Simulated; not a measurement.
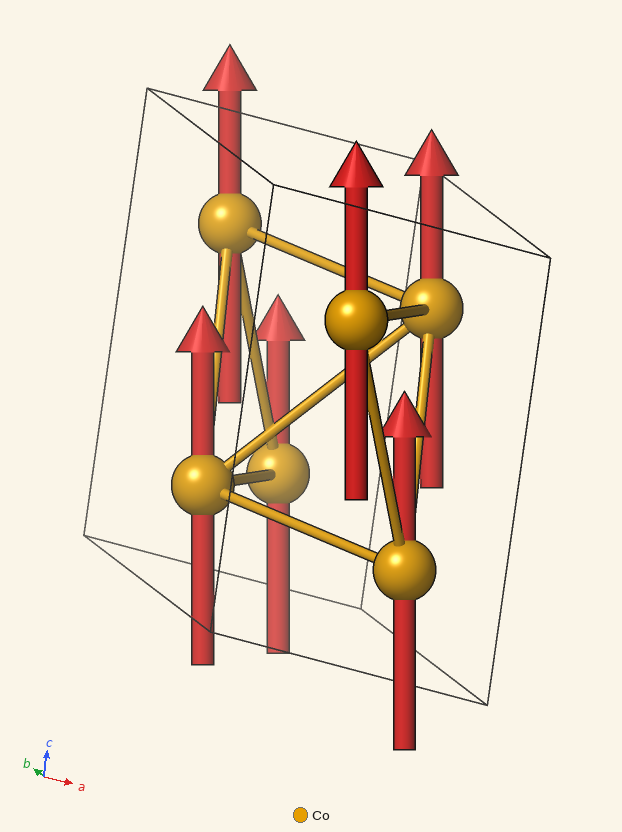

View slightly off an axis, drawn as a ball-and-stick model. One cell (the run's own, in a reduced setting) is outlined, and atoms on its boundary appear in each equivalent place. Arrows are the site magnetic moments above 0.25 μB; longer means larger, and red and blue are up and down (without spin-orbit coupling the axis itself is arbitrary).

This is the state reached for Co. Electronic-structure method: unnamed code, DFT LDA, scalar-relativistic, plane waves, PAW. Parameters: a kinetic-energy cutoff of 600 eV, k-points about 0.15 Å⁻¹ apart, Gaussian smearing of 0.05 eV, collinear spins.

Question: Describe the spin arrangement.

Answer: Ferromagnetic (within this cell). Site moments: 4 Co +1.6 μB. The net spin moment of the whole cell is 6.1 μB.

Provenance: the standard structure of this element. Earlier steps of the study may have refined or changed the cell and positions. It was the input of a calculation with the program.

Cost: the LDA single point behind this (4 atoms in its input) took 1.8 min of wall time on 4 threads (processor not recorded). The program was a development build.
